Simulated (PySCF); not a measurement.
# C2H6B2 (SMILES B/C=C/B): levels of theory compared

Wanted: a comparison of 6 runs (HF/STO-3G, B2PLYP/6-31G*, B3LYP/6-31G*, wB97M-V/6-31G*, wB97X/6-31G*, SCS-MP2/6-31G*) of C2H6B2. Input form: a Python script.

Program for the calculation: PySCF 2.14.0.

1 further run of the same task is left out (set aside as unsound or not needed).

## Step 1: The molecule

The species is C2H6B2 (10 atoms), meant as a singlet with charge 0. SMILES: `B/C=C/B`. One bond was lengthened or shortened from a relaxed shape.

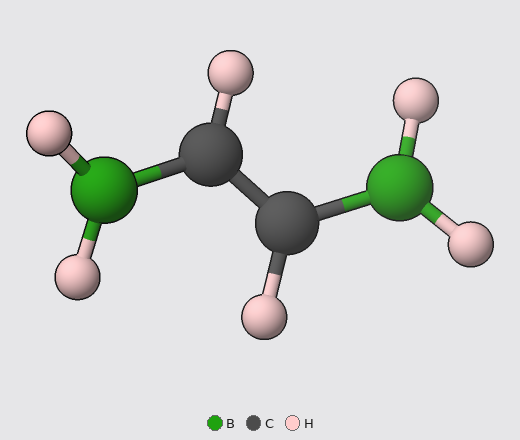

The structure, seen from a chosen angle (boron green, carbon dark grey, hydrogen pink).

## Step 2: A single-point energy at HF/STO-3G (run 1)

Input file start.xyz:

```xyz
10
C2H6B2
B     -1.032425     1.624896    -0.168756
C      0.200075     0.737196     0.110744
C      0.190175    -0.586504    -0.165956
B      1.277075    -1.531404     0.391544
H     -1.833425     1.263896    -0.981956
H     -1.216225     2.644696     0.428744
H      1.069275     1.125896     0.643144
H     -0.807900    -1.032700    -0.781200
H      1.074275    -2.701804     0.533244
H      2.333675    -1.071504     0.715744
```

Input file run.py:

```python
from pyscf import gto

mol = gto.M(
    atom='start.xyz',
    basis='sto-3g',
    max_memory=1860,
    verbose=4,
    charge=0,
)

hf = mol.RHF()
hf.conv_tol = 1e-10
hf.kernel()
if not hf.converged:
    hf = hf.newton().run(hf.mo_coeff, hf.mo_occ)

e_tot = hf.e_tot
print('E = %.10f Eh' % e_tot)
```

Started as:

```bash
$ OMP_NUM_THREADS=1 python run.py
```

Log:

```text
PySCF version 2.14.0

[... 64 lines left out ...]
converged SCF energy = -126.952095421241
E = -126.9520954212 Eh
```

It took 0.85 s on 1 thread of Arm Neoverse V1, shared host; peak memory 0.12 GiB.

## Step 3: The energy at B2PLYP/6-31G(d) (spherical functions) (run 2)

Input file input.py:

```python
from pyscf import gto, dft, mp

mol = gto.M(
    atom='''
B     -1.951000     3.070608    -0.318903
C      0.378087     1.393099     0.209276
C      0.359379    -1.108332    -0.313611
B      2.413322    -2.893934     0.739911
H     -3.464671     2.388417    -1.855628
H     -2.298332     4.997751     0.810209
H      2.020637     2.127635     1.215366
H     -1.526710    -1.951520    -1.476254
H      2.030086    -5.105670     1.007685
H      4.410007    -2.024849     1.352560
''',
    charge=0,
    unit='bohr',
    spin=0,
    basis='6-31g*',
    max_memory=1860,
    verbose=3,
)

myscf = dft.RKS(mol, xc='0.53*HF + 0.47*B88, 0.73*LYP')
myscf.conv_tol = 1e-10
myscf.grids.level = 5
myscf.kernel()
if not myscf.converged:
    myscf = myscf.newton().run(myscf.mo_coeff, myscf.mo_occ)

pt = mp.MP2(myscf, frozen=4).run()
etot = myscf.e_tot + 0.27 * pt.e_corr
print('PT2 part  %.8f' % (0.27 * pt.e_corr))
print('E = %.10f Eh' % etot)
```

Started as:

```bash
$ OMP_NUM_THREADS=1 python input.py
```

Log:

```text
converged SCF energy = -129.131474266054
E(RMP2) = -129.618609223322  E_corr = -0.487134957268456
E(SCS-RMP2) = -129.62350428201  E_corr = -0.492030015956474
PT2 part  -0.13152644
E = -129.2630007045 Eh
```

Run time: 14 s. Hardware: 1 thread of Arm Neoverse V1, shared host; peak memory 0.34 GiB.

Runs 3 to 5 aren't shown in full; the table further down has their settings and results.

## Step 4: A single-point energy at SCS-MP2/6-31G(d) (spherical functions) (run 6)

Input file calc.py:

```python
from pyscf import gto, scf, mp

molecule = gto.M(
    atom='''
B     -1.951000     3.070608    -0.318903
C      0.378087     1.393099     0.209276
C      0.359379    -1.108332    -0.313611
B      2.413322    -2.893934     0.739911
H     -3.464671     2.388417    -1.855628
H     -2.298332     4.997751     0.810209
H      2.020637     2.127635     1.215366
H     -1.526710    -1.951520    -1.476254
H      2.030086    -5.105670     1.007685
H      4.410007    -2.024849     1.352560
''',
    unit='bohr',
    spin=0,
    charge=0,
    max_memory=1860,
    verbose=3,
    basis='6-31g*',
)

mf = scf.RHF(molecule)
mf.conv_tol = 1e-10
mf.kernel()
if not mf.converged:
    mf = mf.newton().run(mf.mo_coeff, mf.mo_occ)

pt = mp.MP2(mf, frozen=4).run()
etot = mf.e_tot + 1.2 * pt.e_corr_os + pt.e_corr_ss / 3
print(f'total energy: {etot:.8f} hartree')
```

Started as:

```bash
$ OMP_NUM_THREADS=1 python calc.py
```

Log:

```text
converged SCF energy = -128.524780753282
E(RMP2) = -128.91584539321  E_corr = -0.391064639928049
E(SCS-RMP2) = -128.920336551069  E_corr = -0.395555797787176
total energy: -128.92033655 hartree
```

It took 1.4 s on 1 thread of Arm Neoverse V1, shared host; peak memory 0.15 GiB.

## Step 5: Overview of the runs

```
run                                 level  frozen core orbitals  integration grid  energy (Eh)  dipole moment (D) of the reference  HOMO energy (eV)  LUMO energy (eV)  wall time
  1                             HF/STO-3G                     –                 –  -126.952095                                0.08             -8.95              4.12     0.85 s
  2   B2PLYP/6-31G* (spherical functions)                     4                 5  -129.263001                                0.16             -9.14             -1.35       14 s
  3    B3LYP/6-31G* (spherical functions)                     –                 5  -129.450650                                0.17             -8.12             -2.97       14 s
  4  wB97M-V/6-31G* (spherical functions)                     –                 5  -129.350894                                0.15            -10.52             -0.70       90 s
  5    wB97X/6-31G* (spherical functions)                     –                 5  -129.397400                                0.14            -10.64             -0.55       21 s
  6  SCS-MP2/6-31G* (spherical functions)                     4                 –  -128.920337                                0.16            -10.57              0.98      1.4 s
```

## Step 6: What came out

| quantity | value |
| --- | --- |
| run 6: total energy | -128.92034 Eh |
| run 6: dipole moment (Hartree–Fock density) | 0.16 D |
| run 6: HOMO energy (Hartree–Fock orbitals) | -10.57 eV |
| run 6: LUMO energy (Hartree–Fock orbitals) | 0.98 eV |
| run 6: HOMO–LUMO gap (Hartree–Fock orbitals) | 11.54 eV |
| run 6: correlation energy (4 core orbitals frozen) | -395.6 mEh |

In words: Over runs 1, 2, 3, 4, 5 the dipole moment (its size) runs from 0.08 D (HF/STO-3G) to 0.17 D (B3LYP/6-31G*). The two ends differ in method and basis. Over runs 1, 2, 3, 4, 5 the HOMO–LUMO gap runs from 5.15 eV (B3LYP/6-31G*) to 13.07 eV (HF/STO-3G). Totals of different functionals can't be ranked against each other. In run 1 the basis is minimal, so the values are rough. All runs together took 2.4 min, the longest 90 s.
